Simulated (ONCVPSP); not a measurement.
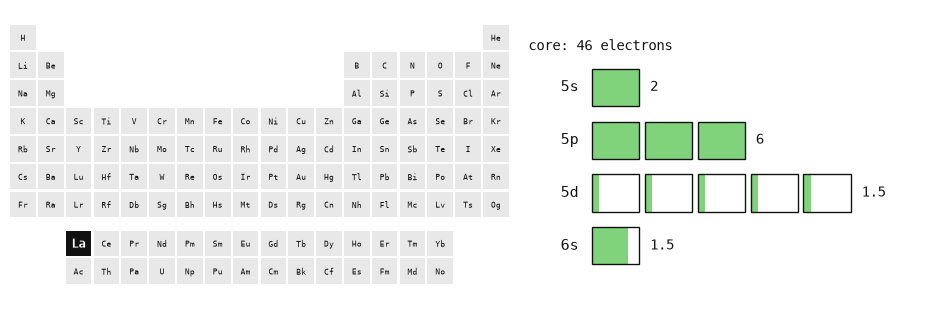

Left, the place of lanthanum in the periodic table; right, the valence shells of the reference configuration: a box for each of the 2l + 1 orbitals, shaded by the share of the shell that is filled, with the electron count at the right.

## Pseudopotential generation, with input and output: La

Lanthanum (La, Z = 57), core [Kr] 4d10, reference valence 5s2 5p6 5d1.5 6s1.5, valence charge 11. Computed at this level: ONCV potential, PBEsol, scalar-relativistic, made with ONCVPSP 4.0.1.

**Input file**
```
# ATOM AND REFERENCE CONFIGURATION
# atsym  z   nc   nv     iexc    psfile
  La 57.00    9    4  -116133      upf
#
#   n    l    f
    1    0    2.00
    2    0    2.00
    2    1    6.00
    3    0    2.00
    3    1    6.00
    3    2   10.00
    4    0    2.00
    4    1    6.00
    4    2   10.00
    5    0    2.00
    5    1    6.00
    5    2    1.50
    6    0    1.50
#
# PSEUDOPOTENTIAL AND OPTIMIZATION
# lmax
    3
#
#   l,   rc,      ep,       ncon, nbas, qcut
    0    2.70    0.00    5    8    5.00
    1    2.85    0.00    5    8    4.40
    2    2.90    0.00    4    8    3.00
    3    2.95    0.12    4    7    4.30
#
# LOCAL POTENTIAL
# lloc, lpopt,  rc(5),   dvloc0
    4    5    2.35    4.00
#
# VANDERBILT-KLEINMAN-BYLANDER PROJECTORs
# l, nproj, debl
    0    2    0.60
    1    1    3.50
    2    1    0.70
    3    2    1.30
#
# MODEL CORE CHARGE
# icmod, fcfact, rcfact
    0    0.00    0.00
#
# LOG DERIVATIVE ANALYSIS
# epsh1, epsh2, depsh
   -3.00    5.00    0.02
#
# OUTPUT GRID
# rlmax, drl
    6.00    0.01
#
# TEST CONFIGURATIONS
# ncnf
    4
# nvcnf
#   n    l    f
    4
    5    0    2.00
    5    1    6.00
    5    2    1.00
    6    0    2.00
#
    4
    5    0    2.00
    5    1    6.00
    5    2    1.00
    6    0    1.00
#
    4
    5    0    2.00
    5    1    6.00
    5    2    1.00
    6    0    0.00
#
    5
    5    0    2.00
    5    1    6.00
    5    2    0.00
    6    0    1.00
    4    3    1.00
#
```

Launched with:
```bash
oncvpsp.x < La.dat > La.out
```

**The program's output (extracts)**
```
ONCVPSP  (Optimized Norm-Conservinng Vanderbilt PSeudopotential)
scalar-relativistic version 4.0.1

#   n    l    f        energy (Ha)
    1    0    2.00    -1.4234399E+03
    2    0    2.00    -2.2658095E+02
    2    1    6.00    -2.0309821E+02
    3    0    2.00    -4.8429732E+01
    3    1    6.00    -4.0932240E+01
    3    2   10.00    -3.0154326E+01
    4    0    2.00    -9.7475391E+00
    4    1    6.00    -7.3089901E+00
    4    2   10.00    -3.7812214E+00
    5    0    2.00    -1.4007418E+00
    5    1    6.00    -7.9494900E-01
    5    2    1.50    -9.5732938E-02
    6    0    1.50    -1.2571800E-01

Reference configufation results
  iterations    26
  all-electron total energy (Ha)   -8.48999136D+03

Begin loop to  construct optimized pseudo wave functions
and semi-local pseudopoentials for all angular momenta

Calculating optimized projector #   1

 for l=   0

    Fraction of norm inside rc  0.972335
    Optimizing pswf for qcut=   5.00 a_B^-1,  ecut=  12.48 Ha
    Residual kinetic energy error=  7.03D-06 Ha

    Energy error per electron        Cutoff
         Ha          eV             Ha
         0.01000     0.27211        6.66
         0.00100     0.02721        8.91
         0.00010     0.00272       10.69
         0.00001     0.00027       12.24

Calculating optimized projector #   2

 for l=   0

    Fraction of norm inside rc  0.091739
    Optimizing pswf for qcut=   5.00 a_B^-1,  ecut=  12.48 Ha
    Residual kinetic energy error=  4.64D-06 Ha

    Energy error per electron        Cutoff
         Ha          eV             Ha
         0.01000     0.27211        4.72
         0.00100     0.02721        8.07
         0.00010     0.00272       10.22
         0.00001     0.00027       11.90

Calculating optimized projector #   1

 for l=   1

    Fraction of norm inside rc  0.935709
    Optimizing pswf for qcut=   4.40 a_B^-1,  ecut=   9.67 Ha
    Residual kinetic energy error=  2.70D-05 Ha

    Energy error per electron        Cutoff
         Ha          eV             Ha
         0.01000     0.27211        3.59
         0.00100     0.02721        4.85
         0.00010     0.00272        7.83
         0.00001     0.00027       19.15

Calculating optimized projector #   1

 for l=   2

    Fraction of norm inside rc  0.528186
    Optimizing pswf for qcut=   2.99 a_B^-1,  ecut=   4.48 Ha
    Residual kinetic energy error=  2.97D-03 Ha

    Energy error per electron        Cutoff
         Ha          eV             Ha
         0.01000     0.27211        3.66
         0.00100     0.02721        6.11
         0.00010     0.00272       24.42
         0.00001     0.00027       29.07

WARNING wellstate: localized bound state found for n= 4 l= 3
WARNING this state with energy -0.13036137
WARNING will be used for the first projector

   Wellstate for l =  3  n =  6
     eigenvalue =   1.1696
     asymptotic potential =   1.6696
     half-point radius =  5.1453

Calculating optimized projector #   1

 for l=   3

    Fraction of norm inside rc  0.972094
    Optimizing pswf for qcut=   4.30 a_B^-1,  ecut=   9.24 Ha
    Residual kinetic energy error=  1.75D-02 Ha

    Energy error per electron        Cutoff
         Ha          eV             Ha
         0.01000     0.27211       10.94
         0.00100     0.02721       22.31
         0.00010     0.00272       29.48
         0.00001     0.00027       46.09

Calculating optimized projector #   2

 for l=   3

    Fraction of norm inside rc  0.374424
    Optimizing pswf for qcut=   4.30 a_B^-1,  ecut=   9.24 Ha
    Residual kinetic energy error=  1.71D-01 Ha

    Energy error per electron        Cutoff
         Ha          eV             Ha
         0.01000     0.27211       26.29
         0.00100     0.02721       31.12
         0.00010     0.00272       39.10
         0.00001     0.00027       54.88

Construct Vanderbilt / Kleinmman-Bylander projectors

B matrix Hermiticity error, ll=   0
   1   2    8.1514E-05

  Orthonormal projector coefficients -3.0292E+00 -1.4215E+00

B matrix Hermiticity error, ll=   3
   1   2   -1.4073E-04

  Orthonormal projector coefficients -5.9433E+00 -2.8895E+00

Pseudoatom total energy  -31.716094

Diagnostic tests using Vanderbilt-Kleinman-Bylander pseudopotentials
  1 or more projectors used as specified by nproj input data

   l    rcore       rmatch      e in        delta e   norm test  slope test

   0   2.7078737   2.7900906  -1.4007418  -0.0000001   1.0001414   1.0001333
   0   2.7078737   2.7900906  -0.1257180   0.0000006   1.0000123   1.0000099

   1   2.8576579   2.9444226  -0.7949490  -0.0000001   0.9999992   0.9999990

   2   2.9094050   2.9977408  -0.0957329   0.0000000   1.0000005   1.0000018

   3   2.9620891   3.0520246  -0.1303614  -0.0000001   1.0001784   1.0001810
   3   2.9620891   3.0520246   1.1696386   0.0000038   1.0000592   1.0000592

 Testing for bound ghosts
   n   l    E NL Schr. Eq   E Basis Diag.   E Cutoff

   1   0       -1.400742       -1.400739     36.16
   2   0       -0.125717       -0.114271     36.16

   2   1       -0.794949       -0.794945     27.47

   3   2       -0.095733       -0.094081     30.44

   4   3       -0.130361       -0.130264     33.91

 Testing for highly-localized positive-energy ghosts
       l    <radius>/rc     E Basis Diag.   E Cutoff

Test configuration 0

   n   l     f        eae           eps        diff
   1   0  2.0000-1423.43993339
   2   0  2.0000 -226.58094781
   2   1  6.0000 -203.09820582
   3   0  2.0000  -48.42973188
   3   1  6.0000  -40.93223971
   3   2 10.0000  -30.15432588
   4   0  2.0000   -9.74753909
   4   1  6.0000   -7.30899007
   4   2 10.0000   -3.78122137
   5   0  2.0000   -1.40074176   -1.40074183   -7.14D-08
   5   1  6.0000   -0.79494900   -0.79494915   -1.46D-07
   5   2  1.5000   -0.09573294   -0.09573291    2.38D-08
   6   0  1.5000   -0.12571800   -0.12571744    5.53D-07

    Total energies and differences
      AE_ref= -8.48999136D+03  AE_tst= -8.48999136D+03  dif=  0.00D+00
      PS_ref= -3.17160940D+01  PS_tst= -3.17160940D+01  dif= -7.89D-13
      PSP excitation error=  7.89D-13

Test configuration 1

   n   l     f        eae           eps        diff
   1   0  2.0000-1423.47120850
   2   0  2.0000 -226.61389633
   2   1  6.0000 -203.13106047
   3   0  2.0000  -48.46231154
   3   1  6.0000  -40.96481728
   3   2 10.0000  -30.18704293
   4   0  2.0000   -9.77972624
   4   1  6.0000   -7.34117624
   4   2 10.0000   -3.81348155
   5   0  2.0000   -1.43131611   -1.43046177    8.54D-04
   5   1  6.0000   -0.82316012   -0.82276225    3.98D-04
   5   2  1.0000   -0.11402178   -0.11403757   -1.58D-05
   6   0  2.0000   -0.13616429   -0.13614938    1.49D-05

    Total energies and differences
      AE_ref= -8.48999136D+03  AE_tst= -8.49000440D+03  dif= -1.30D-02
      PS_ref= -3.17160940D+01  PS_tst= -3.17291624D+01  dif= -1.31D-02
      PSP excitation error=  3.00D-05

Test configuration 2

   n   l     f        eae           eps        diff
   1   0  2.0000-1423.68818955
   2   0  2.0000 -226.83009666
   2   1  6.0000 -203.34729219
   3   0  2.0000  -48.67852976
   3   1  6.0000  -41.18103484
   3   2 10.0000  -30.40322640
   4   0  2.0000   -9.99566334
   4   1  6.0000   -7.55704826
   4   2 10.0000   -4.02918585
   5   0  2.0000   -1.64585206   -1.64542871    4.23D-04
   5   1  6.0000   -1.03697154   -1.03678444    1.87D-04
   5   2  1.0000   -0.31344216   -0.31340709    3.51D-05
   6   0  1.0000   -0.30768502   -0.30768911   -4.09D-06

    Total energies and differences
      AE_ref= -8.48999136D+03  AE_tst= -8.48978392D+03  dif=  2.07D-01
      PS_ref= -3.17160940D+01  PS_tst= -3.15086561D+01  dif=  2.07D-01
      PSP excitation error=  4.41D-06

Test configuration 3

   n   l     f        eae           eps        diff
   1   0  2.0000-1423.94212535
   2   0  2.0000 -227.08295197
   2   1  6.0000 -203.60018336
   3   0  2.0000  -48.93130754
   3   1  6.0000  -41.43381071
   3   2 10.0000  -30.65597537
   4   0  2.0000  -10.24775846
   4   1  6.0000   -7.80901341
   4   2 10.0000   -4.28084273
   5   0  2.0000   -1.89461073   -1.89485875   -2.48D-04
   5   1  6.0000   -1.28345931   -1.28363825   -1.79D-04
   5   2  1.0000   -0.53877599   -0.53867326    1.03D-04

    Total energies and differences
      AE_ref= -8.48999136D+03  AE_tst= -8.48938526D+03  dif=  6.06D-01
      PS_ref= -3.17160940D+01  PS_tst= -3.11098954D+01  dif=  6.06D-01
      PSP excitation error= -9.93D-05

Test configuration 4

   n   l     f        eae           eps        diff
   1   0  2.0000-1423.46019544
   2   0  2.0000 -226.58032150
   2   1  6.0000 -203.10124950
   3   0  2.0000  -48.39040292
   3   1  6.0000  -40.89376119
   3   2 10.0000  -30.11969297
   4   0  2.0000   -9.72814258
   4   1  6.0000   -7.29668072
   4   2 10.0000   -3.78300320
   5   0  2.0000   -1.52660430   -1.55238976   -2.58D-02
   5   1  6.0000   -0.94167684   -0.95546428   -1.38D-02
   6   0  1.0000   -0.28704955   -0.28578913    1.26D-03
   4   3  1.0000   -0.19546086   -0.29161632   -9.62D-02

    Total energies and differences
      AE_ref= -8.48999136D+03  AE_tst= -8.48977558D+03  dif=  2.16D-01
      PS_ref= -3.17160940D+01  PS_tst= -3.15519010D+01  dif=  1.64D-01
      PSP excitation error=  5.16D-02
```

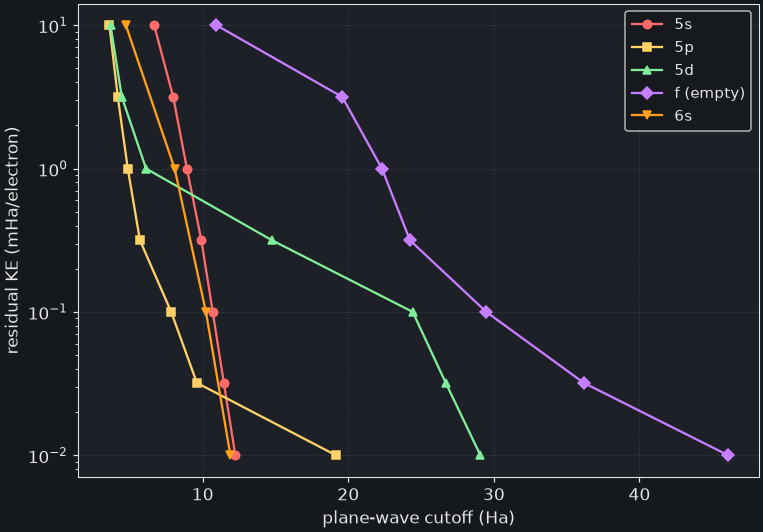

Residual kinetic energy of the pseudo-waves (the first of each channel, and further valence shells) beyond the plane-wave cutoff, as the generator prints it.

- Cutoffs for 1 mHa per electron: f (empty): 22 Ha; 5s: 8.9 Ha; 6s: 8.1 Ha; 5d: 6.1 Ha; 5p: 4.8 Ha.
- Cutoffs for the occupied states: 8.9 Ha for 1 mHa and 24 Ha for 0.1 mHa per electron. The first is set by 5s.
- Hardest wave at 1 mHa per electron: f (empty), with rc = 2.95 bohr and qcut = 4.3 1/bohr. The optimisation minimises, but can't always remove, the kinetic energy above qcut²/2 = 9.2 Ha, and a larger rc would as a rule soften the wave at some cost in transferability.

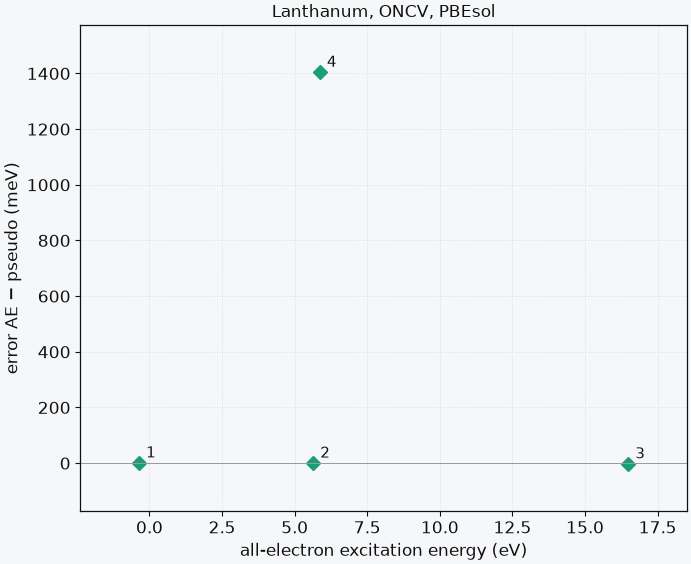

Errors, all-electron minus pseudo, of the energies of valence configurations relative to the unpolarised reference 5s2 5p6 5d1.5 6s1.5. Points: 1 = 5s2 5p6 5d1 6s2; 2 = 5s2 5p6 5d1 6s1; 3 = 5s2 5p6 5d1 6s0; 4 = 4f1 5s2 5p6 5d0 6s1.

- Worst configuration: 4f1 5s2 5p6 5d0 6s1 (charge +1): the error is +1404 meV on an all-electron energy of +5.87 eV relative to the reference, or 24 %.
- Configurations within 10 meV and within 50 meV: 3 and 3 of 4.

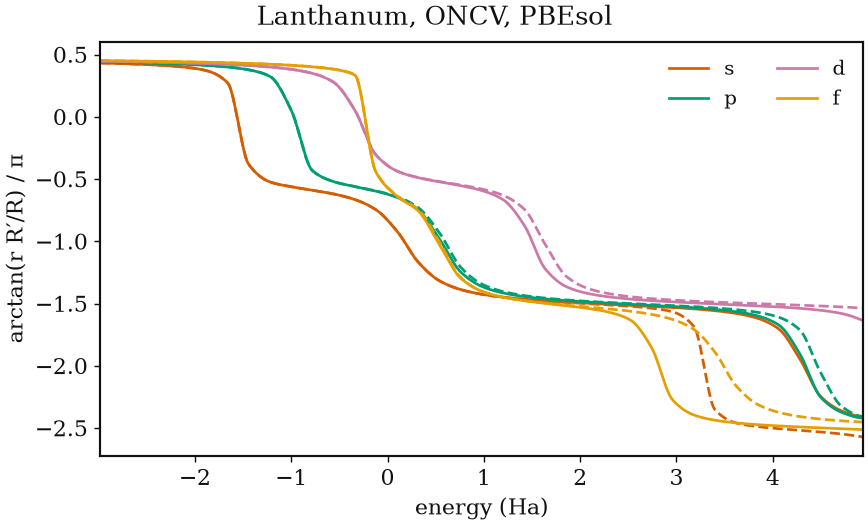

Unwrapped phase arctan(r R′/R) in units of π against energy, all-electron (solid) and pseudo (dashed); the pseudo phase is matched to the all-electron one at the reference energy. Here R(r) is the radial function. A near-vertical step is a level narrower than the spacing of the points behind the curves.

- Range over which the phases agree within 0.05 rad: s: up to about 2.7 Ha; p: up to about 0.3 Ha; d: up to about 1.0 Ha; f: up to about 0.4 Ha.
- First channel to depart above its reference energy: the f channel: its phase error passes 0.05 rad 0.5 Ha above its reference energy, against 1.1 Ha for p.
- Ghost states: Going away from the reference energies, the phases part by more than π/2 in: s at about 3.3 Ha (above its reference energy, pseudo phase lower); f at about 2.9 Ha (above its reference energy, pseudo phase higher). Such a step is either a state that only one of the two atoms has or an ordinary level shifted in energy. The separate test gives: no bound ghost flagged; no localised positive-energy state flagged.

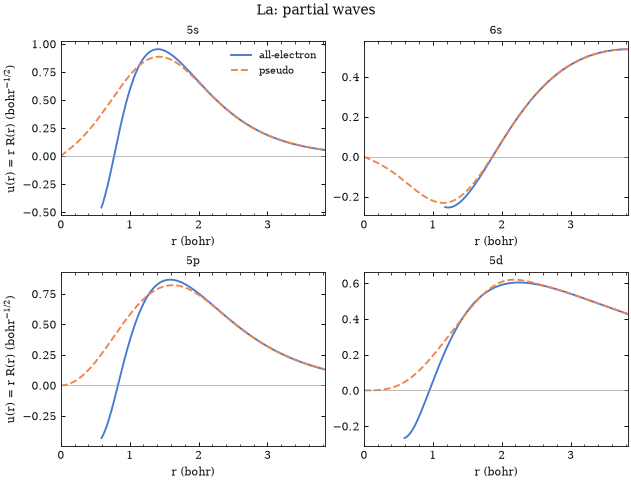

Partial waves u(r) = r R(r), all-electron (solid) and pseudo (dashed). The innermost oscillations of some all-electron curves aren't drawn. Reference configuration 5s2 5p6 5d1.5 6s1.5.

- Matching radii: 5s at 2.70 bohr; 6s at 2.70 bohr; 5p at 2.85 bohr; 5d at 2.90 bohr. The curves merge smoothly, so the plot gives these only roughly.
- Nodes of the pseudo-waves: 5s has no node; 6s has a node at about 1.9 bohr; 5p has no node; 5d has no node. A node in 6s is expected, since a lower shell of the same l is also in the valence and the two must stay orthogonal.

**Results in brief**

- outcome: generated
- cutoffs needed: 8.9 Ha and 24 Ha (the cutoffs at which the residual kinetic energy of the hardest occupied pseudo-wave falls to 1 and 0.1 mHa per electron); the channels without a valence shell are harder: f needs 22 Ha for 1 mHa
- ghost test: no bound ghost flagged; no localised positive-energy state flagged
- largest excitation error: +1404 meV (all-electron minus pseudo) for 4f1 5s2 5p6 5d0 6s1, out of 4 test configurations
- range over which the phases arctan(r R′/R) at the test radius agree within 0.05 rad (a looser test near the poles than one of phase shifts): s: up to about 2.7 Ha; p: up to about 0.3 Ha; d: up to about 1.0 Ha; f: up to about 0.4 Ha
- hardware: 1 CPU thread, shared host
- wall time: 6 s

**Remarks**

An excitation error of 1404 meV in its own tests makes this a poorly transferable potential. Warnings of the program, in the generation or the tests: wellstate: localized bound state found for n= 4 l= 3.
